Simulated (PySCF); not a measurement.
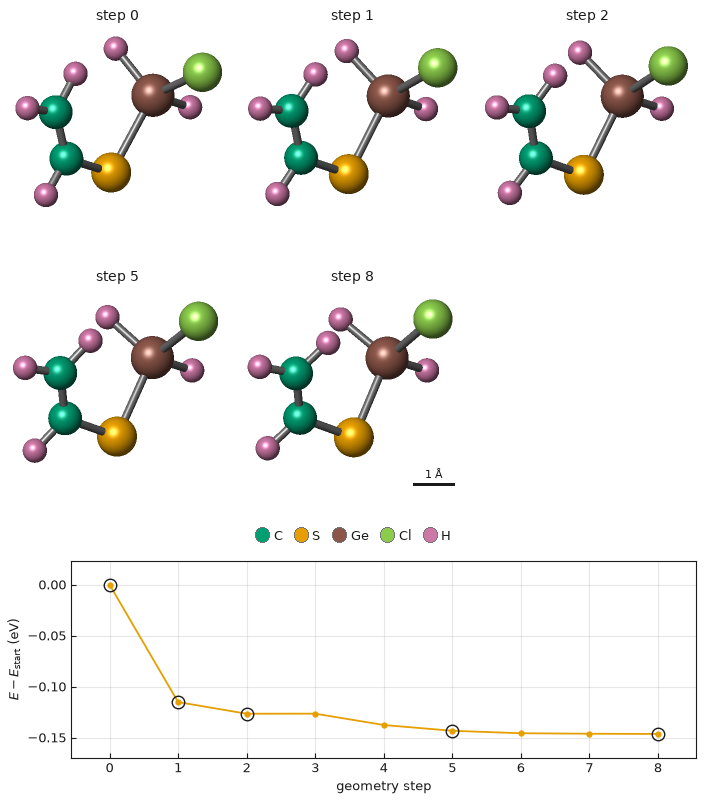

Frames of a relaxation of C2H5ClGeS, marked on the history of the run. The picture is a ball-and-stick view, seen from a free direction.

The start comes from GFN2-xTB. Its atoms were then displaced at random by about 0.01 Å.

Theory: PBE0-D3(BJ)/def2-SVP geometry optimisation, gas phase (PySCF 2.14.0, density-fitted response routines). 

What happens along the run?

Over 8 geometry steps the energy falls by 0.146 eV. An H atom moves most after the best rigid fit: 0.69 Å. By element the largest moves are H 0.69 Å, Cl 0.38 Å, S 0.29 Å, C 0.16 Å, Ge 0.08 Å. Among the contacts that change: Cl–Ge 2.114 → 2.172 Å, C–H 1.068 → 1.093 Å, C–H 1.118 → 1.094 Å, C–C 1.311 → 1.335 Å. Bond angles that change, for instance: H–Ge–H 107.8° → 115.8°, S–Ge–H 114.7° → 109.8°, C–C–H 123.2° → 119.6°. Among other motions, groups turn about C–S by about 35°. From step 0 to 1: an H atom moves most (0.22 Å), energy −0.115 eV. From step 1 to 2: Cl and H atoms move most (0.12 Å), energy −0.011 eV. From step 2 to 5: an H atom moves most (0.25 Å), energy −0.017 eV. From step 5 to 8: an H atom moves most (0.12 Å), energy −0.003 eV.

Time and hardware: the PBE0-D3(BJ)/def2-SVP geometry optimisation behind this (10 atoms in its input) took 68 s on one thread of Arm Neoverse V1, with a peak memory of 0.52 GiB. The host was shared with other jobs, which can slow a run.
